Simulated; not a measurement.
**Simulated STM of Pt(111)-c(4x2)-Te, fcc site**

What would an STM show on Pt(111)-c(4x2)-Te, fcc site at several biases?

Main program and level: unnamed code; plane-wave DFT, PBE-D3(BJ), built-in PAW, in the first sound run; inputs show where later runs differ.

## (1) Starting point

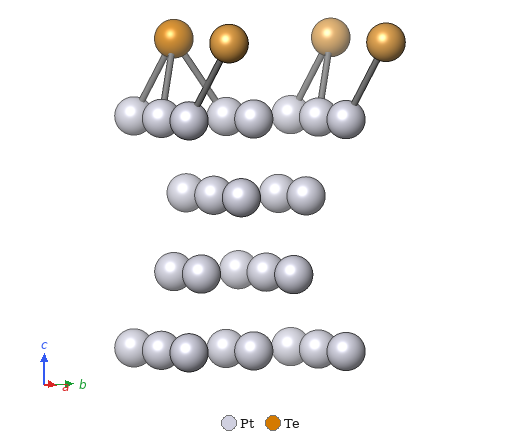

The starting structure, seen from the side, with the c axis up (platinum light grey, tellurium orange). Some periodic images of atoms are drawn too.

The cell holds 17 atoms: 16 Pt and 1 Te. Its edges and angles: a = 5.544 Å, b = 4.801 Å, c = 26.080 Å, α = 90.0°, β = 90.0°, γ = 90.0°. Vacuum lies along c.

## (2) Relaxing the slab

The structure is relaxed first, because levels and dipoles at a surface follow the positions of the outer atoms.

Input file input.yaml:

```yaml
crystal:
  lattice:
    - [5.5437171645, 0.0, 0.0]
    - [0.0, 4.8009998959, 0.0]
    - [0.0, 0.0, 26.0802367587]
  atoms:
    - { symbol: Pt, position: [0.0, 0.0, 0.3259172867] }
    - { symbol: Pt, position: [0.25, 0.5, 0.3259172867] }
    - { symbol: Pt, position: [0.5, 0.0, 0.3259172867] }
    - { symbol: Pt, position: [0.75, 0.5, 0.3259172867] }
    - { symbol: Pt, position: [0.0, 0.66666667, 0.4126961406] }
    - { symbol: Pt, position: [0.25, 0.16666667, 0.4126961406] }
    - { symbol: Pt, position: [0.5, 0.66666667, 0.4126961406] }
    - { symbol: Pt, position: [0.75, 0.16666667, 0.4126961406] }
    - { symbol: Pt, position: [0.0, 0.33333333, 0.4994749945] }
    - { symbol: Pt, position: [0.25, 0.83333333, 0.4994749945] }
    - { symbol: Pt, position: [0.5, 0.33333333, 0.4994749945] }
    - { symbol: Pt, position: [0.75, 0.83333333, 0.4994749945] }
    - { symbol: Pt, position: [0.0, 0.0, 0.5862538483] }
    - { symbol: Pt, position: [0.25, 0.5, 0.5862538483] }
    - { symbol: Pt, position: [0.5, 0.0, 0.5862538483] }
    - { symbol: Pt, position: [0.75, 0.5, 0.5862538483] }
    - { symbol: Te, position: [0.25, 0.1666666667, 0.6740827133] }
kpoints:
  mp_grid: { grid: [5, 6, 1] }
hamiltonian:
  xc: pbe
  dispersion: d3bj
scf:
  occupations: { method: fermi_dirac, width: 0.1 }
  convergence: { dr2_threshold: 1.0e-08 }
efield:
  axis: 3
  dipole_correction: true
  ramp_position: 0.97
  ramp_width: 0.06
relax:
  f_tol: 0.015
  max_steps: 90
  constraints: [{ sites: [0, 1, 2, 3, 4, 5, 6, 7] }]
output:
  write_potential: true
  write_density: true
  volumetric_format: npy
```

On the command line:

```console
$ dft run input.yaml --threads 8 --pin off --max-ram 12288MiB --backend cpu --events-out ev --progress --plain --runs-dir out
```

Numbers of over 12 decimals in the logs are rounded to 6 here.

The program printed:

```text
Engine: dft, aarch64-unknown-linux-gnu
Pseudopotentials: kind: paw
Pseudopotential: Pt, paw, valence charge 18, recommended cutoff 420 eV (normal), Pt.paw
Pseudopotential: Te, paw, valence charge 16, recommended cutoff 420 eV (normal), Te.paw
Functional definition: PBE
  parameter kappa = 0.804
  parameter beta = 0.066725
  exchange = pbe_x(kappa = kappa, mu = beta*pi^2/3)
  correlation = pbe_c(beta = beta)
Crystal: 17 atoms, lattice volume = 694.136 Å³
Basis set: ecut = 420 eV, 13525 PW (Γ), exchange–correlation on 80×72×360 points (8 copies of the dense FFT grid, shifted against one another)
Bands: 183, of which v1, the nominal top of the filled ones, is band 152 counted from 1 (151 counted from 0)
Symmetry: 2 space group operations
Space group: Pm (ITA 6), of the structure as read, at distance tolerance 8.9e-5 Å
k-points: 12 of 30 (time reversal used)
Non-local potential: Pt, projectors of the file, l = 0: 3, l = 1: 2, l = 2: 2, l = 3: 1
Non-local potential: Te, projectors of the file, l = 0: 2, l = 1: 2, l = 2: 2, l = 3: 2
PAW form: soft (Blöchl's): semilocal exchange-correlation on the pseudo side does not see the compensation charge
PAW one-centre angular grid: Pt, 590 points (default); XC on 64 Gauss nodes
PAW one-centre angular grid: Te, 590 points (default); XC on 64 Gauss nodes
Initial density: superposition of atomic densities (neutral atoms: chi_scale 0, normalization atom), corrected by the library's trained network
Initial wavefunctions: pseudopotential atomic-orbital guess
Functional: x = pbe(κ = 0.804, μ = 0.219515), c = pbe(β = 0.066725)
SCF iter   1: F=—  HF=-207355.042661 eV  |F-HF|=—  |Δ(HF+E_count)|=         —  Δρ=7.31e-3  dr2=3.52e0  ethr=1.77e-3  p=0.176 e·Å  D=4.58e-2 V/Å  ΔV_dip=-1.19 eV  dr2_dipole=2.66e-1  V_vac-E_F(+/−)=4.01/5.21 eV  ⟨swp⟩=7.5  Hψ=9168  notcnv=0  defer=113
efield: sawtooth ramp at fractional position 0.9700 (set: `efield.ramp_position`, or a place that a band, a saddle search or an elastic batch's reference lends), width 0.0600; the density the first Hamiltonian is built on has a dipole p = 0.176 e·Å; the dipole correction subtracts the counter field D = 4.58e-2 V/Å, which shifts the + side's vacuum level by -1.19 eV against the − side's; the planar-averaged density in the ramp window peaks in size at 1.9e-5 e/Å³
preconditioner: auto → LDOS  [metal: Δε(μ)=0.007 eV  Ē_g=7.320 eV  σ=0.100 eV  W_gap=0.02  n_scr=148 (ndim 8)  ℏωp=18.2 eV  f_vac=0.563  D(μ)=29.24/eV (n_scr^D=242)  β→1.0]
SCF iter   2: F=—  HF=-207354.984988 eV  |F-HF|=—  |Δ(HF+E_count)|=   5.77e-2  Δρ=3.42e-3  dr2=2.89e-1  ethr=1.16e-3  p=0.192 e·Å  D=5.00e-2 V/Å  ΔV_dip=-1.30 eV  dr2_dipole=3.62e-2  V_vac-E_F(+/−)=4.35/5.65 eV  ⟨swp⟩=2.0  Hψ=2633  notcnv=0  defer=170
SCF iter   3: F=—  HF=-207354.984983 eV  |F-HF|=—  |Δ(HF+E_count)|=   5.05e-6  Δρ=2.09e-3  dr2=1.26e-1  ethr=9.51e-5  p=0.176 e·Å  D=4.59e-2 V/Å  ΔV_dip=-1.20 eV  dr2_dipole=1.85e-3  V_vac-E_F(+/−)=4.40/5.60 eV  ⟨swp⟩=2.0  Hψ=3190  notcnv=0  defer=170
SCF iter   4: F=—  HF=-207354.970962 eV  |F-HF|=—  |Δ(HF+E_count)|=   1.40e-2  Δρ=6.57e-4  dr2=8.58e-3  ethr=4.14e-5  p=0.183 e·Å  D=4.78e-2 V/Å  ΔV_dip=-1.25 eV  dr2_dipole=2.36e-6  V_vac-E_F(+/−)=4.44/5.69 eV  ⟨swp⟩=2.0  Hψ=3109  notcnv=0  defer=170
SCF iter   5: F=—  HF=-207354.969392 eV  |F-HF|=—  |Δ(HF+E_count)|=   1.57e-3  Δρ=2.78e-4  dr2=1.13e-3  ethr=2.82e-6  p=0.181 e·Å  D=4.73e-2 V/Å  ΔV_dip=-1.23 eV  dr2_dipole=8.83e-6  V_vac-E_F(+/−)=4.45/5.68 eV  ⟨swp⟩=3.1  Hψ=3822  notcnv=0  defer=170
SCF iter   6: F=—  HF=-207354.969454 eV  |F-HF|=—  |Δ(HF+E_count)|=   6.23e-5  Δρ=1.20e-4  dr2=4.47e-4  ethr=3.72e-7  p=0.181 e·Å  D=4.71e-2 V/Å  ΔV_dip=-1.23 eV  dr2_dipole=3.84e-6  V_vac-E_F(+/−)=4.45/5.67 eV  ⟨swp⟩=1.8  Hψ=2454  notcnv=0  defer=170
SCF iter   7: F=—  HF=-207354.969441 eV  |F-HF|=—  |Δ(HF+E_count)|=   1.30e-5  Δρ=5.40e-5  dr2=6.16e-5  ethr=1.47e-7  p=0.180 e·Å  D=4.70e-2 V/Å  ΔV_dip=-1.23 eV  dr2_dipole=1.62e-6  V_vac-E_F(+/−)=4.45/5.67 eV  ⟨swp⟩=1.2  Hψ=2115  notcnv=0  defer=170
SCF iter   8: F=—  HF=-207354.969450 eV  |F-HF|=—  |Δ(HF+E_count)|=   8.68e-6  Δρ=1.62e-5  dr2=4.95e-6  ethr=2.03e-8  p=0.180 e·Å  D=4.70e-2 V/Å  ΔV_dip=-1.23 eV  dr2_dipole=2.97e-7  V_vac-E_F(+/−)=4.45/5.67 eV  ⟨swp⟩=2.0  Hψ=2692  notcnv=0  defer=170
SCF iter   9: F=—  HF=-207354.969282 eV  |F-HF|=—  |Δ(HF+E_count)|=   1.68e-4  Δρ=6.98e-6  dr2=7.92e-7  ethr=1.63e-9  p=0.180 e·Å  D=4.71e-2 V/Å  ΔV_dip=-1.23 eV  dr2_dipole=1.97e-10  V_vac-E_F(+/−)=4.45/5.67 eV  ⟨swp⟩=2.1  Hψ=3129  notcnv=0  defer=170
SCF iter  10: F=—  HF=-207354.969282 eV  |F-HF|=—  |Δ(HF+E_count)|=   2.31e-7  Δρ=3.66e-6  dr2=2.31e-7  ethr=2.61e-10  p=0.180 e·Å  D=4.71e-2 V/Å  ΔV_dip=-1.23 eV  dr2_dipole=7.11e-10  V_vac-E_F(+/−)=4.45/5.67 eV  ⟨swp⟩=2.0  Hψ=3034  notcnv=0  defer=170
SCF iter  11: F=—  HF=-207354.969282 eV  |F-HF|=—  |Δ(HF+E_count)|=   6.69e-8  Δρ=1.92e-6  dr2=6.32e-8  ethr=7.61e-11  p=0.181 e·Å  D=4.71e-2 V/Å  ΔV_dip=-1.23 eV  dr2_dipole=5.97e-11  V_vac-E_F(+/−)=4.45/5.67 eV  ⟨swp⟩=2.0  Hψ=3018  notcnv=0  defer=170
SCF iter  12: F=-207354.969282 eV  HF=-207354.969282 eV  |F-HF|=1.35e-8  |Δ(HF+E_count)|=   1.99e-8  Δρ=6.76e-7  dr2=8.08e-9  ethr=3.29e-12  p=0.181 e·Å  D=4.71e-2 V/Å  ΔV_dip=-1.23 eV  dr2_dipole=2.78e-11  V_vac-E_F(+/−)=4.45/5.67 eV  ⟨swp⟩=8.0  Hψ=15478  notcnv=0
SCF 1 converged in 12 iterations: F = -207354.969282 eV  dr2 = 8.08e-9
  greatest PAW one-centre occupation: 1.000 electrons in one spin orbital (limit 2), on the Pt atom at site 11 (counted from 0), in its partial waves of l = 0
relax step   1: F+E_penalty+E_count = -207354.96928195 eV  Δ(F+E_penalty+E_count) = +0.000e0 eV  max|allowed force component| = 2.336e0 eV/Å  Δτ_max = 0.0000 Å  (12 SCF iters, accepted)
Initial density: handed on by an earlier stage of this run
Initial wavefunctions: those handed on with the density
iter 1 solved again at ethr=2.20e-4 eV; its pass at ethr=3.10e-3 eV (dr2=6.70e-1 eV) is discarded
SCF iter   1: F=—  HF=-207355.482800 eV  |F-HF|=—  |Δ(HF+E_count)|=         —  Δρ=5.57e-3  dr2=5.91e-1  ethr=2.20e-4  p=0.181 e·Å  D=4.71e-2 V/Å  ΔV_dip=-1.23 eV  dr2_dipole=1.80e-1  V_vac-E_F(+/−)=4.45/5.67 eV  ⟨swp⟩=1.6  Hψ=7354  notcnv=0  defer=170
[...]
SCF iter   1: F=—  HF=-207355.477391 eV  |F-HF|=—  |Δ(HF+E_count)|=         —  Δρ=2.63e-4  dr2=3.72e-4  ethr=6.61e-7  p=0.214 e·Å  D=5.58e-2 V/Å  ΔV_dip=-1.46 eV  dr2_dipole=9.53e-5  V_vac-E_F(+/−)=4.22/5.68 eV  ⟨swp⟩=2.8  Hψ=3980  notcnv=0  defer=171
efield: sawtooth ramp at fractional position 0.9700 (set: `efield.ramp_position`, or a place that a band, a saddle search or an elastic batch's reference lends), width 0.0600; the density the first Hamiltonian is built on has a dipole p = 0.214 e·Å; the dipole correction subtracts the counter field D = 5.58e-2 V/Å, which shifts the + side's vacuum level by -1.46 eV against the − side's; the planar-averaged density in the ramp window peaks in size at 3.8e-6 e/Å³
preconditioner: auto → LDOS  [metal: Δε(μ)=0.002 eV  Ē_g=7.475 eV  σ=0.100 eV  W_gap=0.00  n_scr=148 (ndim 8)  ℏωp=18.2 eV  f_vac=0.567  D(μ)=27.50/eV (n_scr^D=222)  β→1.0]
SCF iter   2: F=—  HF=-207355.477387 eV  |F-HF|=—  |Δ(HF+E_count)|=   3.43e-6  Δρ=8.26e-5  dr2=1.00e-4  ethr=1.22e-7  p=0.214 e·Å  D=5.58e-2 V/Å  ΔV_dip=-1.46 eV  dr2_dipole=1.05e-5  V_vac-E_F(+/−)=4.22/5.68 eV  ⟨swp⟩=2.0  Hψ=4107  notcnv=0  defer=171
SCF iter   3: F=—  HF=-207355.477376 eV  |F-HF|=—  |Δ(HF+E_count)|=   1.15e-5  Δρ=4.47e-5  dr2=3.44e-5  ethr=3.30e-8  p=0.214 e·Å  D=5.58e-2 V/Å  ΔV_dip=-1.46 eV  dr2_dipole=2.78e-9  V_vac-E_F(+/−)=4.22/5.68 eV  ⟨swp⟩=2.2  Hψ=3791  notcnv=0  defer=171
SCF iter   4: F=—  HF=-207355.477356 eV  |F-HF|=—  |Δ(HF+E_count)|=   1.96e-5  Δρ=1.61e-5  dr2=2.78e-6  ethr=1.13e-8  p=0.214 e·Å  D=5.58e-2 V/Å  ΔV_dip=-1.46 eV  dr2_dipole=3.36e-8  V_vac-E_F(+/−)=4.22/5.68 eV  ⟨swp⟩=2.8  Hψ=3604  notcnv=0  defer=171
SCF iter   5: F=—  HF=-207355.477142 eV  |F-HF|=—  |Δ(HF+E_count)|=   2.14e-4  Δρ=5.48e-6  dr2=4.88e-7  ethr=9.16e-10  p=0.214 e·Å  D=5.58e-2 V/Å  ΔV_dip=-1.46 eV  dr2_dipole=7.87e-11  V_vac-E_F(+/−)=4.22/5.68 eV  ⟨swp⟩=2.0  Hψ=3506  notcnv=0  defer=171
SCF iter   6: F=—  HF=-207355.477142 eV  |F-HF|=—  |Δ(HF+E_count)|=   5.37e-8  Δρ=2.60e-6  dr2=1.39e-7  ethr=1.61e-10  p=0.214 e·Å  D=5.58e-2 V/Å  ΔV_dip=-1.46 eV  dr2_dipole=1.19e-10  V_vac-E_F(+/−)=4.22/5.68 eV  ⟨swp⟩=2.0  Hψ=3176  notcnv=0  defer=171
SCF iter   7: F=—  HF=-207355.477142 eV  |F-HF|=—  |Δ(HF+E_count)|=   4.41e-8  Δρ=1.05e-6  dr2=1.80e-8  ethr=4.58e-11  p=0.214 e·Å  D=5.58e-2 V/Å  ΔV_dip=-1.46 eV  dr2_dipole=3.87e-10  V_vac-E_F(+/−)=4.22/5.68 eV  ⟨swp⟩=2.0  Hψ=2919  notcnv=0  defer=171
SCF iter   8: F=-207355.477142 eV  HF=-207355.477142 eV  |F-HF|=7.97e-9  |Δ(HF+E_count)|=   1.25e-8  Δρ=4.77e-7  dr2=2.73e-9  ethr=3.29e-12  p=0.214 e·Å  D=5.58e-2 V/Å  ΔV_dip=-1.46 eV  dr2_dipole=5.21e-11  V_vac-E_F(+/−)=4.22/5.68 eV  ⟨swp⟩=9.1  Hψ=14376  notcnv=0
SCF 6 converged in 8 iterations: F = -207355.477142 eV  dr2 = 2.73e-9
relax step   6: F+E_penalty+E_count = -207355.47714233 eV  Δ(F+E_penalty+E_count) = -1.521e-4 eV  max|allowed force component| = 2.895e-3 eV/Å  Δτ_max = 0.0056 Å  (8 SCF iters, accepted)
NSCF: frozen V_eff on 12 k-points
the band table was solved once a step of the walk had ended and its energy, with any forces and stress, was formed, with the checks that follow a solve (10567 applications of the Hamiltonian). They found nothing against the state; the energy, forces and stress were not computed again (output.eigenvalues in the input reference)
WARN: The output density's exchange-correlation potential varies sharply where the density is thin. Do not read a vacuum level from v_tot or v_xc, or from such a field of the output density. On a cell that repeats whose density bears no net charge and no dipole along the vacuum's axis use v_es (v_loc + v_h of the components); under efield.dipole_correction with no amplitude use v_es + v_field, which holds any externa [...]
SCF converged after 8 iterations
Free energy (F): -207355.477142 eV
Harris-Foulkes:  -207355.477142 eV  (|F-HF|=7.97e-9)
Internal energy: -207354.595871 eV  (E = F + TS)
E sigma→0 (E₀):  -207355.036507 eV
Entropy (-TS):   -0.881271 eV (-51.839 meV/atom)
Fermi energy:    5.545501 eV
Dipole field:    D = 0.055819 V/Å  (p = 0.214124 e·Å, saw-weighted, corrected)
Work function:   Φ+ = 4.2198 eV   Φ− = 5.6756 eV
Levels:          The Fermi level and band energies are counted from a zero that moves with the ramp; work functions are not
--- Per-component energies (eV) ---
  E_band       = -7451.316290
  E_kinetic    = 10379.228953
  E_local      = -567469.189640  (includes V_loc(G=0)·N_el)
  E_nonlocal   = 2889.578147
  E_hartree    = 278337.977069
  E_xc         = -4308.120569
  E_vxc        = -4942.849332  (∫ρ·V_xc dr)
  E_paw        = -155927.790248  (= ΣΔE_a)
  E_vpaw       = -4998.265276  (= ΣTr[D̂ρ^β])
  E_aug_tail   = 0.002983  (compensation charges beyond the density's cutoff)
  E_efield     = 0.005976  (sawtooth field / dipole correction)
  E_vefield    = 14.218556  (∫n·V_field dr)
  E_ewald      = 228753.640660
  E_disp       = -9.929201  (pairwise vdW)
  E_smearing   = -0.881271  (= −TS)
  E_closure    = -0.000000  (closes the sum)
  Σ components = -207355.477142   (vs F -207355.477142, Δ=0.00e0)
--- Forces (eV/Å), atoms counted from 1 ---
  atom   1  Pt     0.00137667     0.02101705    -0.30187456
  atom   2  Pt     0.00000000    -0.00837497    -0.50225671
  atom   3  Pt    -0.00137667     0.02101705    -0.30187456
  atom   4  Pt     0.00000000     0.01453401    -0.30454715
  atom   5  Pt     0.06740685    -0.00545334     0.34156957
  atom   6  Pt     0.00000000     0.06445343     0.38575622
  atom   7  Pt    -0.06740685    -0.00545334     0.34156957
  atom   8  Pt     0.00000000    -0.10228481     0.33326100
  atom   9  Pt     0.00071752     0.00000334     0.00057883
  atom  10  Pt     0.00000000     0.00043283    -0.00154445
  atom  11  Pt    -0.00071752     0.00000334     0.00057883
  atom  12  Pt     0.00000000     0.00089567     0.00115129
  atom  13  Pt    -0.00034085    -0.00033556     0.00040064
  atom  14  Pt     0.00000000     0.00232410     0.00184124
  atom  15  Pt     0.00034085    -0.00033556     0.00040064
  atom  16  Pt     0.00000000    -0.00289534     0.00273425
  atom  17  Te     0.00000000     0.00044902     0.00225103
  max |Σ_I F_I| component: 4.32e-6 eV/Å
--- Band table (eV; the first three rows and the last of 12) ---
  k-point 0: bands = [... 148 lower, 5.6425, 5.6809, 5.7684, 5.7859, 5.8267, 5.8656, 5.8742, 6.0095, ... 27 higher]
  k-point 1: bands = [... 148 lower, 5.4793, 5.5573, 5.5602, 5.6374, 5.7509, 5.7908, 5.8394, 5.9336, ... 27 higher]
  k-point 2: bands = [... 148 lower, 5.3723, 5.3979, 5.4730, 5.5451, 5.5809, 5.6039, 5.7540, 5.8256, ... 27 higher]
  k-point 11: bands = [... 148 lower, 5.2346, 5.2825, 5.3064, 5.3389, 5.4094, 5.4637, 5.5250, 5.6620, ... 27 higher]
--- Relaxed structure (6 steps of the walk, 5 accepted, 0 SCFs on fresh bases) ---
  F+E_penalty+E_count = -207355.47714233 eV   max|allowed force component| = 2.895e-3 eV/Å
  atoms:
    - { symbol: Pt, position: [0.0, 0.0, 0.325917] }
    - { symbol: Pt, position: [0.250000, 0.5, 0.325917] }
    - { symbol: Pt, position: [0.500000, 0.0, 0.325917] }
    - { symbol: Pt, position: [0.75, 0.5, 0.325917] }
    - { symbol: Pt, position: [0.0, 0.66666667, 0.412696] }
    - { symbol: Pt, position: [0.250000, 0.16666667, 0.412696] }
    - { symbol: Pt, position: [0.500000, 0.66666667, 0.412696] }
    - { symbol: Pt, position: [0.75, 0.16666667, 0.412696] }
    - { symbol: Pt, position: [7.215270788517547e-5, 0.331598, 0.499616] }
    - { symbol: Pt, position: [0.250000, 0.827888, 0.500329] }
    - { symbol: Pt, position: [0.499928, 0.331598, 0.499616] }
    - { symbol: Pt, position: [0.75, 0.836833, 0.500981] }
    - { symbol: Pt, position: [-0.010819, -0.011028, 0.590050] }
    - { symbol: Pt, position: [0.250000, 0.507970, 0.588315] }
    - { symbol: Pt, position: [0.510819, -0.011028, 0.590050] }
    - { symbol: Pt, position: [0.75, 0.492214, 0.587910] }
    - { symbol: Te, position: [0.250000, 0.171009, 0.664840] }
```

Run time: 4.8 min. Hardware: 8 threads of Arm Neoverse N1, shared host; peak memory 4.9 GiB.

Step by step:

| step | energy less that of the first step (eV) | largest force component (eV/Å) |
| --- | --- | --- |
| 1 | 0.0000 | 2.3365 |
| 2 | -0.4761 | 0.4635 |
| 3 | -0.5016 | 0.3020 |
| 4 | -0.4973 | 0.1103 |
| 5 | -0.5077 | 0.0250 |
| 6 | -0.5079 | 0.0029 |

Relaxation step 4 was tried and not accepted.

Forces are held to the 2 operations that the run works with; a distortion that breaks them can't arise in this run.

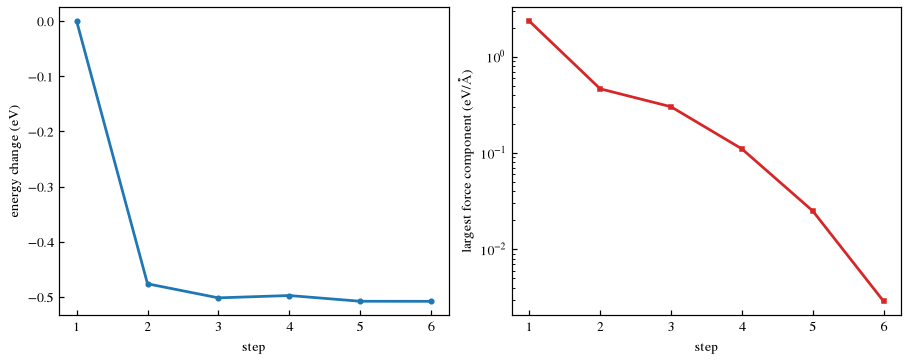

Energy and largest force along the relaxation.

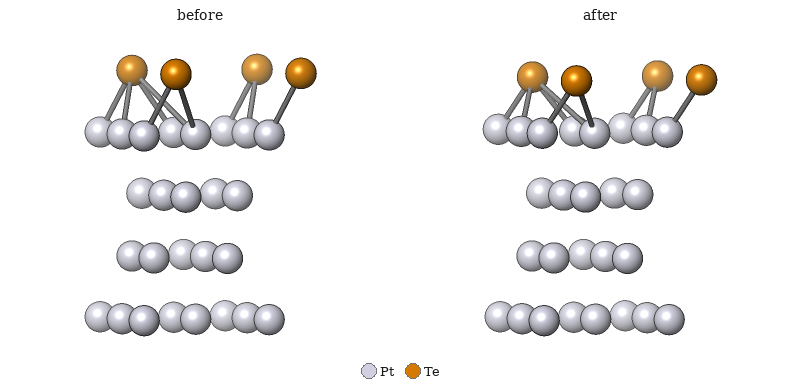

The structure before and after the relaxation, drawn at the same scale.

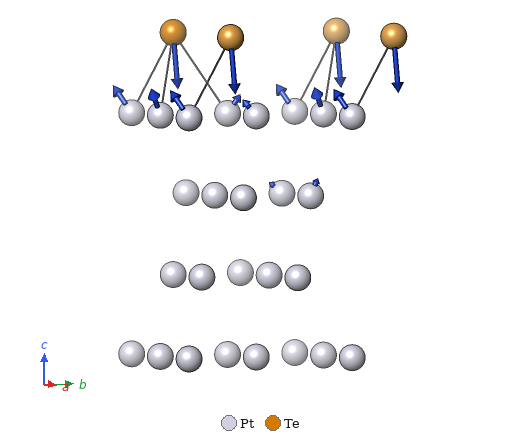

Displacements in the relaxation, exaggerated; the longest in the cell stands for 0.24 Å. Some periodic images of atoms are drawn too.

The atoms that moved most (Å):

| atom | dx | dy | dz | length |
| --- | --- | --- | --- | --- |
| Te17 | 0.000 | 0.021 | -0.241 | 0.242 |
| Pt15 | 0.060 | -0.053 | 0.099 | 0.127 |
| Pt13 | -0.060 | -0.053 | 0.099 | 0.127 |
| Pt14 | 0.000 | 0.038 | 0.054 | 0.066 |
| Pt16 | 0.000 | -0.037 | 0.043 | 0.057 |
| Pt12 | 0.000 | 0.017 | 0.039 | 0.043 |
| Pt10 | 0.000 | -0.026 | 0.022 | 0.034 |
| Pt9 | 0.000 | -0.008 | 0.004 | 0.009 |

The relaxed structure:

```cif
data_structure
_symmetry_space_group_name_H-M 'P 1'
_symmetry_Int_Tables_number 1
_cell_length_a 5.5437
_cell_length_b 4.8010
_cell_length_c 26.0802
_cell_angle_alpha 90.000
_cell_angle_beta 90.000
_cell_angle_gamma 90.000
_cell_volume 694.14
loop_
_atom_site_label
_atom_site_type_symbol
_atom_site_fract_x
_atom_site_fract_y
_atom_site_fract_z
_atom_site_occupancy
Pt1 Pt 0.00000 0.00000 0.32592 1
Pt2 Pt 0.25000 0.50000 0.32592 1
Pt3 Pt 0.50000 0.00000 0.32592 1
Pt4 Pt 0.75000 0.50000 0.32592 1
Pt5 Pt 0.00000 0.66667 0.41270 1
Pt6 Pt 0.25000 0.16667 0.41270 1
Pt7 Pt 0.50000 0.66667 0.41270 1
Pt8 Pt 0.75000 0.16667 0.41270 1
Pt9 Pt 0.00007 0.33160 0.49962 1
Pt10 Pt 0.25000 0.82789 0.50033 1
Pt11 Pt 0.49993 0.33160 0.49962 1
Pt12 Pt 0.75000 0.83683 0.50098 1
Pt13 Pt 0.98918 0.98897 0.59005 1
Pt14 Pt 0.25000 0.50797 0.58831 1
Pt15 Pt 0.51082 0.98897 0.59005 1
Pt16 Pt 0.75000 0.49221 0.58791 1
Te17 Te 0.25000 0.17101 0.66484 1
```

This step gave:

```
energy at zero smearing        : -207355.0365 eV
work function, upper face      : 4.220 eV
work function, lower face      : 5.676 eV
dipole along the normal        : 0.2141 e·Å
step between the vacuum levels : -1.456 eV
```

The relaxation took 6 steps and lowered the energy by 0.51 eV; the largest force on the free atoms ends at 0.0029 eV/Å.

The work function of the upper face is 4.22 eV.

[end of part 1 of 3]

[Logs are printed without paths, hosts, clocks, repeated set-up lines and the standing remarks that a program may print on its own settings, such as how far it seeks lower states.]

[Hosts, paths, dates, database ids (printed as entryN), source tags and the programs' standing remarks are cut or masked in the printed files.]
